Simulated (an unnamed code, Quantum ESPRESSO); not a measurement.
# Nb(110), 4 layers, one monolayer of Na on longbridge sites against a metal electrode, part 2 of 6

How does the Fermi level of Nb(110), 4 layers, one monolayer of Na on longbridge sites move as charge is added against a counter-electrode?

Quantum ESPRESSO 7.5; plane-wave DFT, PBE, GBRV ultrasoft pseudopotentials; geometry by the unnamed code with PAW datasets.

So far. Step 2 (Geometry from the unnamed code): The relaxation lowers the energy by 2 meV an atom. Held were the atoms numbered 1 and 2; the forces quoted are those on the free ones.

## 3. Self-consistent run: charge -0.0231 e

ESM with bc3 puts vacuum below and a metal electrode at the cell's upper end, z = c/2, which holds the counter charge and sets the zero of potential. tot_charge counts missing electrons, so a negative value adds electrons. The energies and forces that the log prints for charged cells are not used here.

Level of this step: plane-wave DFT, PBE, GBRV ultrasoft pseudopotentials (Quantum ESPRESSO 7.5).

The input, q0.in:

```
&control
  prefix = 'q0'
  outdir = './out'
  pseudo_dir = './pseudo'
  calculation = 'scf'
  tprnfor = .true.
/
&system
  ibrav = 0
  nat = 5
  ntyp = 2
  ecutwfc = 40
  ecutrho = 200
  occupations = 'smearing'
  smearing = 'mv'
  degauss = 0.02
  assume_isolated = 'esm'
  esm_bc = 'bc3'
  tot_charge = -0.0231
/
&electrons
  conv_thr = 1e-08
  mixing_beta = 0.4
  electron_maxstep = 120
  mixing_mode = 'local-TF'
/
ATOMIC_SPECIES
  Nb  92.9064  nb_pbe_v1.uspp.F.UPF
  Na  22.9898  na_pbe_v1.5.uspp.F.UPF
CELL_PARAMETERS angstrom
  2.33345237790000 -1.65000000000000 0.00000000000000
  2.33345237790000 1.65000000000000 0.00000000000000
  0.00000000000000 0.00000000000000 25.00035713370000
ATOMIC_POSITIONS crystal
  Nb  0.000000000000 0.000000000000 -0.175062432939
  Nb  0.500000000000 0.500000000000 -0.081725671139
  Nb  0.000000000000 0.000000000000 0.012436324485
  Nb  0.500000000000 0.500000000000 0.103157926757
  Na  0.000000000000 0.000000000000 0.220749780279
K_POINTS automatic
  10 10 1 0 0 0
```

Launch:

```sh
OMP_NUM_THREADS=1 mpirun -n 4 pw.x -nk 4 -in q0.in > q0.out
```

The program printed:

```text
Program PWSCF v.7.5 starts
[citation notice left out]

     Parallel version (MPI & OpenMP), running on       4 processor cores
     Number of MPI processes:                 4
     Threads/MPI process:                     1

     MPI processes distributed on     1 nodes
[...]
Current dimensions of program PWSCF are:
     Max number of different atomic species (ntypx) = 10
     Max number of k-points (npk) =  40000
     Max angular momentum in pseudopotentials (lmaxx) =  4
     Message from routine setup:
     using ibrav=0 with symmetry is DISCOURAGED, use correct ibrav instead

     K-points division:     npool     =       4
     Subspace diagonalization in iterative solution of the eigenvalue problem:
     a serial algorithm will be used

     G-vector sticks info
     --------------------
     sticks:   dense  smooth     PW     G-vecs:    dense   smooth      PW
     Sum         437     345    117                61977    44403    8301

     Using Slab Decomposition

     bravais-lattice index     =            0
     lattice parameter (alat)  =       5.4006  a.u.
     unit-cell volume          =    1299.1392 (a.u.)^3
     number of atoms/cell      =            5
     number of atomic types    =            2
     number of electrons       =        61.02
     number of Kohn-Sham states=           37
     kinetic-energy cutoff     =      40.0000  Ry
     charge density cutoff     =     200.0000  Ry
     scf convergence threshold =      1.0E-08
     mixing beta               =       0.4000
     number of iterations used =            8  local-TF  mixing
     Exchange-correlation=  SLA  PW   PBX  PBC
                           (   1   4   3   4   0   0   0)

     Effective Screening Medium Method
     =================================
     Boundary Conditions: Vacuum-Slab-Metal
     total charge in unit cell        =  -0.0231
     grid points for fit at edges     =        4

     celldm(1)=   5.400618  celldm(2)=   0.000000  celldm(3)=   0.000000
     celldm(4)=   0.000000  celldm(5)=   0.000000  celldm(6)=   0.000000

     crystal axes: (cart. coord. in units of alat)
               a(1) = (   0.816497  -0.577350   0.000000 )
               a(2) = (   0.816497   0.577350   0.000000 )
               a(3) = (   0.000000   0.000000   8.747856 )

     reciprocal axes: (cart. coord. in units 2 pi/alat)
               b(1) = (  0.612372 -0.866025  0.000000 )
               b(2) = (  0.612372  0.866025 -0.000000 )
               b(3) = ( -0.000000  0.000000  0.114314 )

     PseudoPot. # 1 for Nb read from file:
     ./pseudo/nb_pbe_v1.uspp.F.UPF
     Pseudo is Ultrasoft + core correction, Zval = 13.0
     Generated by new atomic code, or converted to UPF format
     Using radial grid of  887 points,  6 beta functions with:
                l(1) =   0
                l(2) =   0
                l(3) =   1
                l(4) =   1
                l(5) =   2
                l(6) =   2
     Q(r) pseudized with  6 coefficients,  rinner =    1.000   1.000   1.000
                                                       1.000   1.000

     PseudoPot. # 2 for Na read from file:
     ./pseudo/na_pbe_v1.5.uspp.F.UPF
     Pseudo is Ultrasoft, Zval =  9.0
     Generated by new atomic code, or converted to UPF format
     Using radial grid of  819 points,  5 beta functions with:
                l(1) =   0
                l(2) =   0
                l(3) =   1
                l(4) =   1
                l(5) =   2
     Q(r) pseudized with  8 coefficients,  rinner =    1.250   1.250   1.250
                                                       1.250   1.250

     atomic species   valence    mass     pseudopotential
     Nb               13.00    92.90640     Nb( 1.00)
     Na                9.00    22.98980     Na( 1.00)

      4 Sym. Ops. (no inversion) found

   Cartesian axes

     site n.     atom                  positions (alat units)
         1        Nb     tau(   1) = (   0.0000000   0.0000000  -1.5314210  )
         2        Nb     tau(   2) = (   0.8164966   0.0000000  -0.7149244  )
         3        Nb     tau(   3) = (   0.0000000   0.0000000   0.1087912  )
         4        Nb     tau(   4) = (   0.8164966   0.0000000   0.9024107  )
         5        Na     tau(   5) = (   0.0000000   0.0000000   1.9310874  )

     number of k points=    31  Marzari-Vanderbilt smearing, width (Ry)=  0.0200
                       cart. coord. in units 2pi/alat
        k(    1) = (   0.0000000   0.0000000   0.0000000), wk =   0.0200000
        k(    2) = (   0.0612372   0.0866025   0.0000000), wk =   0.0800000
        k(    3) = (   0.1224745   0.1732051   0.0000000), wk =   0.0800000
        k(    4) = (   0.1837117   0.2598076   0.0000000), wk =   0.0800000
        k(    5) = (   0.2449490   0.3464102   0.0000000), wk =   0.0800000
        k(    6) = (  -0.3061862  -0.4330127   0.0000000), wk =   0.0400000
        k(    7) = (   0.1224745   0.0000000   0.0000000), wk =   0.0400000
        k(    8) = (   0.1837117   0.0866025   0.0000000), wk =   0.0800000
        k(    9) = (   0.2449490   0.1732051   0.0000000), wk =   0.0800000
        k(   10) = (   0.3061862   0.2598076   0.0000000), wk =   0.0800000
[...]
k(   31) = (  -0.6123724   0.0000000   0.0000000), wk =   0.0200000

     Dense  grid:    61977 G-vectors     FFT dimensions: (  25,  25, 216)

     Smooth grid:    44403 G-vectors     FFT dimensions: (  24,  24, 192)

     Initial potential from superposition of free atoms

     starting charge      60.9828, renormalised to      61.0231

     negative rho (up, down):  2.315E-03 0.000E+00
     Starting wfcs are   57 randomized atomic wfcs

     Self-consistent Calculation

     iteration #  1     ecut=    40.00 Ry     beta= 0.40
     Davidson diagonalization with overlap
     ethr =  1.00E-02,  avg # of iterations =  1.9

     negative rho (up, down):  1.464E-03 0.000E+00

     total energy              =    -566.80925955 Ry
     estimated scf accuracy    <      13.06009095 Ry

     iteration #  2     ecut=    40.00 Ry     beta= 0.40
[...]
negative rho (up, down):  9.017E-04 0.000E+00

[...]
total energy              =    -566.81831283 Ry
     estimated scf accuracy    <       1.98533040 Ry

     iteration #  3     ecut=    40.00 Ry     beta= 0.40
[...]
negative rho (up, down):  3.975E-04 0.000E+00

[...]
total energy              =    -566.93723108 Ry
     estimated scf accuracy    <       0.04046030 Ry

     iteration # 12     ecut=    40.00 Ry     beta= 0.40
[...]
negative rho (up, down):  9.224E-04 0.000E+00

[...]
total energy              =    -566.93547904 Ry
     estimated scf accuracy    <       0.01474395 Ry

     iteration # 13     ecut=    40.00 Ry     beta= 0.40
[...]
c_bands:  1 eigenvalues not converged
     c_bands:  2 eigenvalues not converged
     c_bands:  2 eigenvalues not converged
     c_bands:  3 eigenvalues not converged
     c_bands:  2 eigenvalues not converged
     c_bands:  1 eigenvalues not converged
     c_bands:  1 eigenvalues not converged
[...]
negative rho (up, down):  9.464E-04 0.000E+00

[...]
total energy              =    -566.94004100 Ry
     estimated scf accuracy    <       0.00336414 Ry

     iteration # 14     ecut=    40.00 Ry     beta= 0.40
[...]
c_bands:  2 eigenvalues not converged
     c_bands:  2 eigenvalues not converged
     c_bands:  2 eigenvalues not converged
     c_bands:  3 eigenvalues not converged
     c_bands:  1 eigenvalues not converged
     c_bands:  2 eigenvalues not converged
     c_bands:  1 eigenvalues not converged
     c_bands:  3 eigenvalues not converged
[...]
negative rho (up, down):  9.712E-04 0.000E+00

[...]
total energy              =    -566.94079325 Ry
     estimated scf accuracy    <       0.00744448 Ry

[...]
iteration # 34     ecut=    40.00 Ry     beta= 0.40
[...]
negative rho (up, down):  2.031E-03 0.000E+00

[...]
total energy              =    -566.92981406 Ry
     estimated scf accuracy    <       0.00000078 Ry

     iteration # 35     ecut=    40.00 Ry     beta= 0.40
[...]
c_bands:  1 eigenvalues not converged
[...]
negative rho (up, down):  2.012E-03 0.000E+00

[...]
total energy              =    -566.92983483 Ry
     estimated scf accuracy    <       0.00000092 Ry

     iteration # 36     ecut=    40.00 Ry     beta= 0.40
[...]
negative rho (up, down):  1.992E-03 0.000E+00

[...]
total energy              =    -566.92983675 Ry
     estimated scf accuracy    <       0.00000009 Ry

     iteration # 37     ecut=    40.00 Ry     beta= 0.40
[...]
c_bands:  3 eigenvalues not converged
[...]
negative rho (up, down):  1.997E-03 0.000E+00

[...]
total energy              =    -566.92983601 Ry
     estimated scf accuracy    <       0.00000016 Ry

     iteration # 38     ecut=    40.00 Ry     beta= 0.40
[...]
negative rho (up, down):  1.995E-03 0.000E+00

[...]
total energy              =    -566.92983655 Ry
     estimated scf accuracy    <       0.00000007 Ry

     iteration # 39     ecut=    40.00 Ry     beta= 0.40
[...]
negative rho (up, down):  1.991E-03 0.000E+00

[...]
total energy              =    -566.92984310 Ry
     estimated scf accuracy    <       0.00000003 Ry

     iteration # 40     ecut=    40.00 Ry     beta= 0.40
[...]
negative rho (up, down):  1.986E-03 0.000E+00

[...]
total energy              =    -566.92984306 Ry
     estimated scf accuracy    <       0.00000002 Ry

     iteration # 41     ecut=    40.00 Ry     beta= 0.40
[...]
negative rho (up, down):  1.980E-03 0.000E+00

[...]
End of self-consistent calculation

          k = 0.0000 0.0000 0.0000 (  5621 PWs)   bands (ev):

   -55.8145 -55.7854 -55.5659 -55.4425 -54.2687 -32.3125 -32.1058 -31.6045
   -31.4643 -31.4346 -31.1844 -31.1822 -31.1553 -31.1523 -31.0022 -30.9814
   -30.9337 -26.1504 -26.1176 -26.0890  -6.8131  -5.9550  -5.1023  -4.8958
    -4.0790  -2.8235  -2.4517  -1.7662  -1.7608  -1.5738  -1.1507  -1.0405
    -0.7111  -0.5510   0.1823   0.5358   0.5483

          k = 0.0612 0.0866 0.0000 (  5604 PWs)   bands (ev):

   -55.8015 -55.7720 -55.5535 -55.4345 -54.2665 -32.2808 -32.0976 -31.6585
   -31.5214 -31.4446 -31.2739 -31.2250 -31.2000 -31.1209 -31.0695 -31.0185
   -30.9684 -26.1469 -26.1340 -26.0978  -6.5173  -5.6813  -4.8227  -4.6052
    -3.8800  -2.7555  -2.4060  -1.7949  -1.7541  -1.5945  -1.2593  -1.0762
    -0.8705  -0.4960  -0.2120   0.5576   0.7710

          k = 0.1225 0.1732 0.0000 (  5571 PWs)   bands (ev):

   -55.7673 -55.7366 -55.5205 -55.4143 -54.2606 -32.1982 -32.0891 -31.8169
   -31.7232 -31.5509 -31.4410 -31.2864 -31.2764 -31.2433 -31.1412 -31.0571
   -30.9885 -26.1927 -26.1380 -26.1047  -5.7436  -5.0331  -4.2462  -3.9285
    -3.4093  -2.6269  -2.3597  -1.9624  -1.8484  -1.6500  -1.5632  -1.4508
    -1.0994  -0.3316  -0.0669   1.0065   1.1975

          k = 0.1837 0.2598 0.0000 (  5544 PWs)   bands (ev):

   -55.7247 -55.6921 -55.4775 -55.3912 -54.2532 -32.1544 -32.1340 -32.0021
   -31.9987 -31.7671 -31.6054 -31.3955 -31.3434 -31.2783 -31.1898 -31.0551
   -30.9977 -26.2689 -26.1269 -26.1087  -4.8725  -4.5497  -4.0751  -3.6098
    -3.0443  -2.5307  -2.4160  -2.1743  -1.9554  -1.6966  -1.4376  -1.2551
    -0.9905   0.4593   0.8659   1.2654   1.5345

          k = 0.2449 0.3464 0.0000 (  5553 PWs)   bands (ev):

   -55.6900 -55.6556 -55.4393 -55.3758 -54.2473 -32.3008 -32.2810 -32.1820
   -32.1196 -31.8003 -31.6702 -31.4643 -31.4170 -31.2766 -31.2214 -31.0494
   -31.0037 -26.3304 -26.1180 -26.1113  -4.6196  -4.5819  -4.0299  -3.7768
    -2.8580  -2.7311  -2.6842  -2.4937  -1.8074  -1.1904  -0.8121  -0.1118
     0.1032   1.3266   1.4370   1.6258   1.9123

          k =-0.3062-0.4330 0.0000 (  5562 PWs)   bands (ev):

   -55.6766 -55.6416 -55.4231 -55.3715 -54.2450 -32.3689 -32.3674 -32.2251
   -32.2145 -31.7306 -31.6922 -31.4817 -31.4682 -31.2760 -31.2322 -31.0462
   -31.0065 -26.3538 -26.1145 -26.1122  -4.6826  -4.6716  -3.9488  -3.9181
    -2.8616  -2.8335  -2.7840  -2.6714  -1.2406  -1.1658  -0.0077   0.1136
     0.7725   1.6348   1.6735   1.8011   1.8684

[...]
the Fermi energy is    -1.2211 ev

!    total energy              =    -566.92984229 Ry
     estimated scf accuracy    <          9.1E-09 Ry
     smearing contrib. (-TS)   =       0.00077867 Ry
     internal energy E=F+TS    =    -566.93062096 Ry

     The total energy is F=E-TS. E is the sum of the following terms:
     one-electron contribution =  -67787.57397001 Ry
     hartree contribution      =   33884.22720485 Ry
     xc contribution           =     -87.95627165 Ry
     ewald contribution        =   33424.37241585 Ry

     convergence has been achieved in  41 iterations

     negative rho (up, down):  1.980E-03 0.000E+00

     Forces acting on atoms (cartesian axes, Ry/au):

     atom    1 type  1   force =     0.00000000    0.00000000    0.01455740
     atom    2 type  1   force =     0.00000000    0.00000000   -0.01295766
     atom    3 type  1   force =     0.00000000    0.00000000   -0.00017483
     atom    4 type  1   force =     0.00000000    0.00000000   -0.00203991
     atom    5 type  2   force =     0.00000000    0.00000000    0.00068711

     Total force =     0.019608     Total SCF correction =     0.000916

[...]
=------------------------------------------------------------------------------=
   JOB DONE.
=------------------------------------------------------------------------------=
[...]
```

This step gave:

```
Fermi energy                                                   : -1.221 eV
vacuum line at the lower end of the cell, over the Fermi level : 4.599 eV
slope of the potential above                                   : -0.5413 eV/Å
vacuum line at the upper end of the cell, over the Fermi level : 1.221 eV
```

The potential energy, planar mean oscillates, so the rows of the table below give means over windows of 2.43 Å about each position, cut where the curve ends. Its maxima inside the range that stand out by 2 % of the span (Å: eV): -3.2: -1.11, -0.8: -1.05, 1.4: -1.76, 4.2: 1.75, 5.6: 36.9, 8.3: 3.14. Its minima: -4.4: -31.2, -2.1: -30.9, 0.3: -30.9, 2.5: -31.1, 4.8: -0.355, 6.4: -0.924.

Electrostatic potential energy of an electron; zero at the Fermi level. The potential energy, planar mean by z; means over each step:

| z (Å) | potential energy, planar mean (eV) |
| --- | --- |
| -11.29 | 4.60 |
| -8.86 | 4.59 |
| -6.43 | 2.92 |
| -4.00 | -13.6 |
| -1.57 | -13.5 |
| 0.86 | -14.1 |
| 3.29 | -11.4 |
| 5.72 | 12.2 |
| 8.15 | 2.87 |
| 10.58 | 2.24 |

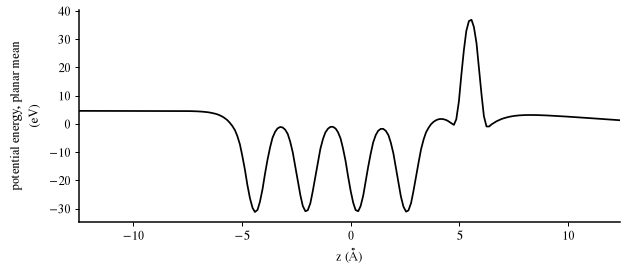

Potential energy, planar mean against z.

The run needed 41 iterations to bring the estimated error under 1e-08 Ry.

Inside the slab this potential holds the local part of the pseudopotentials, which can be repulsive at the nuclei; only its value in the vacuum has a meaning of its own.

Gauss's law asks for a slope of 180.95 q/A = -0.543 eV/Å in the gap; the run gives -0.541.

## 4. Ground state: charge -0.0116 e

The charge is stepped; where the run before has converged, its density is the start.

q1.in, as its differences from the input of step 3:

```diff
@@ -1,3 +1,3 @@
 &control
-  prefix = 'q0'
+  prefix = 'q1'
   outdir = './out'
@@ -18,3 +18,3 @@
   esm_bc = 'bc3'
-  tot_charge = -0.0231
+  tot_charge = -0.0116
 /
@@ -25,2 +25,3 @@
   mixing_mode = 'local-TF'
+  startingpot = 'file'
 /
```

Launch:

```sh
cp -r out/q0.save out/q1.save
OMP_NUM_THREADS=1 mpirun -n 4 pw.x -nk 4 -in q1.in > q1.out
```

The program printed:

```text
[banner, memory and clock lines left out]
Program PWSCF v.7.5 starts
[...]
Message from routine setup:
[...]
number of electrons       =        61.01
     number of Kohn-Sham states=           37
     kinetic-energy cutoff     =      40.0000  Ry
     charge density cutoff     =     200.0000  Ry
[...]
number of k points=    31  Marzari-Vanderbilt smearing, width (Ry)=  0.0200
[...]
Dense  grid:    61977 G-vectors     FFT dimensions: (  25,  25, 216)
[...]
The initial density is read from file :
[...]
negative rho (up, down):  1.979E-03 0.000E+00
     Starting wfcs are   57 randomized atomic wfcs
[...]
negative rho (up, down):  2.079E-03 0.000E+00
[...]
estimated scf accuracy    <       3.07937416 Ry
[...]
negative rho (up, down):  1.849E-03 0.000E+00
[...]
estimated scf accuracy    <       0.41290168 Ry
[...]
negative rho (up, down):  1.288E-03 0.000E+00
[...]
estimated scf accuracy    <       0.11238246 Ry
[...]
negative rho (up, down):  8.896E-04 0.000E+00
[...]
estimated scf accuracy    <       0.01267730 Ry
[...]
negative rho (up, down):  1.277E-03 0.000E+00
[...]
estimated scf accuracy    <       0.21086046 Ry
[...]
negative rho (up, down):  1.244E-03 0.000E+00
[...]
estimated scf accuracy    <       0.01156697 Ry
[...]
negative rho (up, down):  1.098E-03 0.000E+00
[...]
estimated scf accuracy    <       0.08815102 Ry
[...]
negative rho (up, down):  8.411E-04 0.000E+00
[...]
estimated scf accuracy    <       0.10192285 Ry
[...]
negative rho (up, down):  8.404E-04 0.000E+00
[...]
estimated scf accuracy    <       0.01189550 Ry
[...]
negative rho (up, down):  8.882E-04 0.000E+00
[...]
estimated scf accuracy    <       0.01091065 Ry
[...]
negative rho (up, down):  1.092E-03 0.000E+00
[...]
estimated scf accuracy    <       0.00311057 Ry
[...]
negative rho (up, down):  1.323E-03 0.000E+00
[...]
estimated scf accuracy    <       0.00208459 Ry
[...]
negative rho (up, down):  1.390E-03 0.000E+00
[...]
estimated scf accuracy    <       0.00103089 Ry
[...]
negative rho (up, down):  1.425E-03 0.000E+00
[...]
estimated scf accuracy    <       0.00040150 Ry
[...]
negative rho (up, down):  1.430E-03 0.000E+00
[...]
estimated scf accuracy    <       0.00022900 Ry
[...]
negative rho (up, down):  1.693E-03 0.000E+00
[...]
estimated scf accuracy    <       0.00016848 Ry
[...]
negative rho (up, down):  1.993E-03 0.000E+00
[...]
estimated scf accuracy    <       0.00007881 Ry
[...]
negative rho (up, down):  1.880E-03 0.000E+00
[...]
estimated scf accuracy    <       0.00001243 Ry
[...]
negative rho (up, down):  2.085E-03 0.000E+00
[...]
estimated scf accuracy    <       0.00001672 Ry
[...]
negative rho (up, down):  2.126E-03 0.000E+00
[...]
estimated scf accuracy    <       0.00000393 Ry
[...]
negative rho (up, down):  2.099E-03 0.000E+00
[...]
estimated scf accuracy    <       0.00000150 Ry
[...]
negative rho (up, down):  2.105E-03 0.000E+00
[...]
estimated scf accuracy    <       0.00000015 Ry
[...]
negative rho (up, down):  2.117E-03 0.000E+00
[...]
estimated scf accuracy    <       0.00000009 Ry
[...]
negative rho (up, down):  2.137E-03 0.000E+00
[...]
estimated scf accuracy    <       0.00000002 Ry
[...]
negative rho (up, down):  2.151E-03 0.000E+00
[...]
estimated scf accuracy    <       0.00000003 Ry
[...]
negative rho (up, down):  2.156E-03 0.000E+00
[...]
the Fermi energy is    -2.3364 ev
!    total energy              =    -566.92711848 Ry
     estimated scf accuracy    <          7.3E-09 Ry
     smearing contrib. (-TS)   =       0.00073548 Ry
     internal energy E=F+TS    =    -566.92785396 Ry
[...]
one-electron contribution =  -67782.57043729 Ry
     hartree contribution      =   33879.22396208 Ry
     xc contribution           =     -87.95379460 Ry
     ewald contribution        =   33424.37241585 Ry
     convergence has been achieved in  26 iterations
     negative rho (up, down):  2.156E-03 0.000E+00
[...]
Total force =     0.019596     Total SCF correction =     0.000806
[...]
```

This step gave:

```
Fermi energy                                                   : -2.336 eV
vacuum line at the lower end of the cell, over the Fermi level : 4.596 eV
slope of the potential above                                   : -0.2722 eV/Å
vacuum line at the upper end of the cell, over the Fermi level : 2.336 eV
```

The electrode's potential over the Fermi level goes from 1.221 to 2.336 eV, the far face's from 4.599 to 4.596 eV.

[end of part 2 of 6]

[Logs are printed without paths, hosts, clocks, repeated set-up lines and the standing remarks that a program may print on its own settings, such as how far it seeks lower states.]

[Hosts, paths, dates, database ids (printed as entryN), source tags and the programs' standing remarks are cut or masked in the printed files.]

[Maps of the electrostatic potential energy from the unnamed code leave out the sawtooth potential of an applied field or a dipole correction, so their vacuum need not be flat; planar profiles and work functions include it.]
